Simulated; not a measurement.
# Calculations on SnH₅OF

## 1. Relaxation

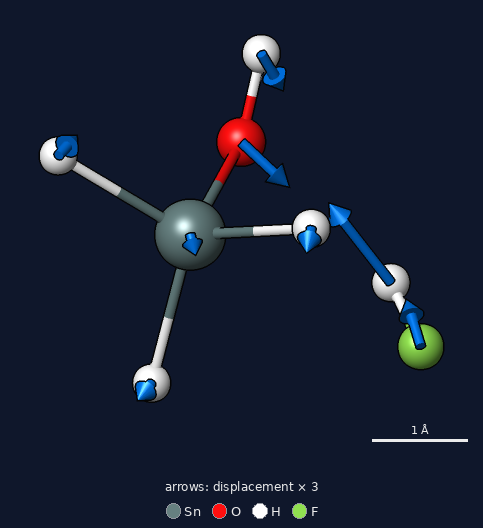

This is a relaxation of SnH5OF. The starting structure is drawn; blue arrows show the displacements, 3 times their true length. The two geometries are superimposed by the best rigid fit.

A ball-and-stick model, seen from a free direction.

The run was meant to prepare an end point of a later path (reaction) calculation, from a guessed geometry; whether the relaxed structure still is that end point isn't judged here.

All numbers below come from an electronic-structure code, RKS B3LYP-D4/def2-SVP. Settings: no spin polarisation; force threshold 0.03 eV/Å; at most 50 steps.

Atoms of which element are displaced furthest, and by how much?

Answer. Hydrogen: up to 0.40 Å, against 0.24 Å for oxygen.

What happened in the run?

Answer. After 4 accepted moves (5 points after the start) the energy has fallen by 5.71 kcal/mol. Largest force component: 0.79 eV/Å at the start, 0.029 eV/Å at the end. The line search rejected the trial step at point 3 of the run, counted from 0. The atom that moves furthest after the best rigid fit is an H atom (0.40 Å). Largest moves by element: H 0.40 Å, O 0.24 Å, F 0.22 Å, Sn 0.09 Å. Near-neighbour distances that change, for instance: F–Sn 3.072 → 3.014 Å, O–Sn 1.986 → 2.043 Å, F–H 0.927 → 0.960 Å, H–Sn 1.730 → 1.725 Å. Bond angles that change, for instance: O–Sn–H 105.8° → 103.8°.

## 2. Relaxation

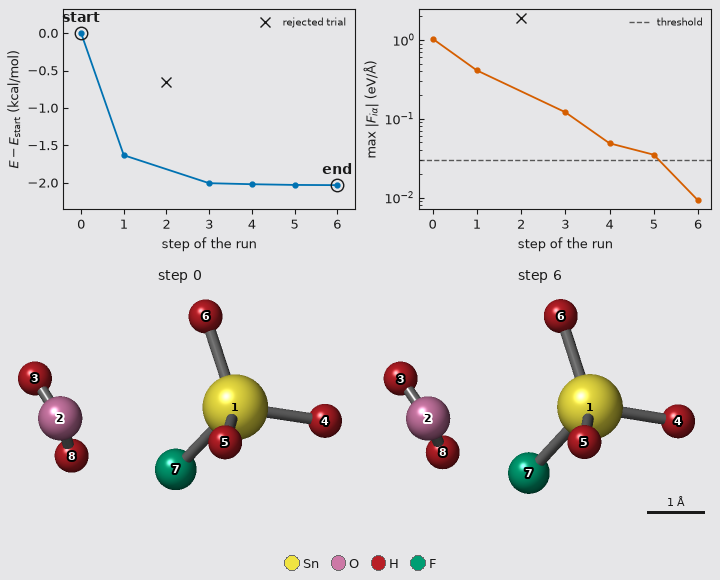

First and last geometry of a relaxation of SnH5OF, with the history of the run. A ball-and-stick model, seen at a tilt.

The run was meant to prepare an end point of a later path (reaction) calculation, from a guessed geometry; whether the relaxed structure still is that end point isn't judged here.

All numbers below come from RKS B3LYP-D4/def2-SVP. Set-up: no spin polarisation; force threshold 0.03 eV/Å; at most 50 steps.

> Did the run converge, and what did it change?

It converged. The largest move after the best rigid fit is that of H8, 0.22 Å. By element the largest moves are H 0.22 Å, O 0.15 Å, F 0.14 Å, Sn 0.10 Å. Near-neighbour distances that change, for instance: Sn1–O2 3.157 → 2.911 Å, Sn1–F7 1.916 → 1.985 Å, O2–H8 0.986 → 0.977 Å. Among the angles between lasting bonds that change: H4–Sn1–F7 102.1° → 99.7°. After 5 accepted moves (6 points after the start) the energy has fallen by 2.03 kcal/mol. Largest force component: 1 eV/Å at the start, 0.0092 eV/Å at the end. The line search rejected the trial step at point 2 of the run, counted from 0. The run took 13 s on 2 threads of Arm Neoverse V2, on a shared host, peak memory 0.16 GiB.

| step | E − E(0), kcal/mol | largest force component, eV/Å | note |
| --- | --- | --- | --- |
| 0 | 0.00 | 1.0371 |  |
| 1 | -1.63 | 0.4111 |  |
| 2 | -0.65 | 1.9047 | rejected |
| 3 | -2.01 | 0.1211 |  |
| 4 | -2.02 | 0.0488 |  |
| 5 | -2.03 | 0.0350 |  |
| 6 | -2.03 | 0.0092 |  |

## 3. Path

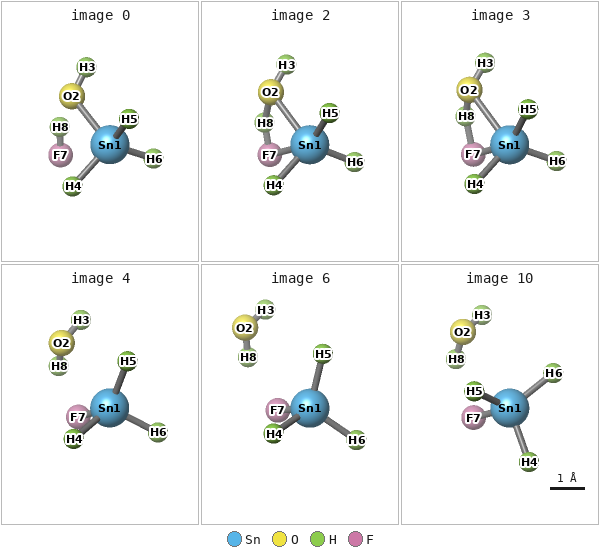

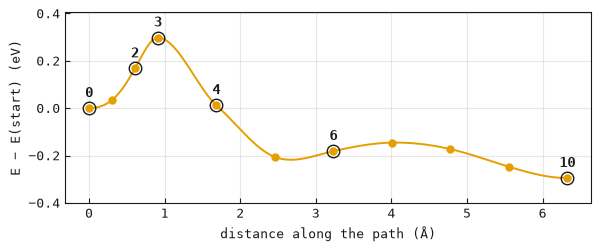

NEB run on SnH5OF. Images are numbered from 0 (start) to 10 (end). Style: ball-and-stick. Shown from a free direction.

The calculation used an electronic-structure code, RKS B3LYP-D4/def2-SVP. Settings: 9 movable images; climbing image; force threshold 0.05 eV/Å; iteration limit 60; starting path through a guess of the saddle point.

Question: What happens along the path, and what is the barrier?

Answer: The path has more than one stage, and so few images may leave a stage unresolved. Breaking: F7–H8 (0.96 → 1.20 at the top → 1.82 Å), Sn1–O2 (2.04 → 2.19 at the top → 2.91 Å). Forming: O2–H8 (1.58 → 1.15 at the top → 0.98 Å), Sn1–F7 (3.01 → 2.28 at the top → 1.99 Å). The energy climbs by 0.298 eV to image 3 and then falls by 0.593 eV, so the end point sits at −0.295 eV. The profile has 2 maxima (images 3, 7) with a dip at image 5 (−0.206 eV), so the process runs in steps. The band converged in 28 iterations. The largest component of the band force went from 4.3 to 0.045 eV/Å. The climbing image converged on the top of the path. Its vibrational analysis gives one imaginary mode (468i cm⁻¹), as a transition state must have.

The run took 6.5 min on 2 threads of Arm Neoverse V2, with other jobs on the host, peak memory 0.17 GiB.
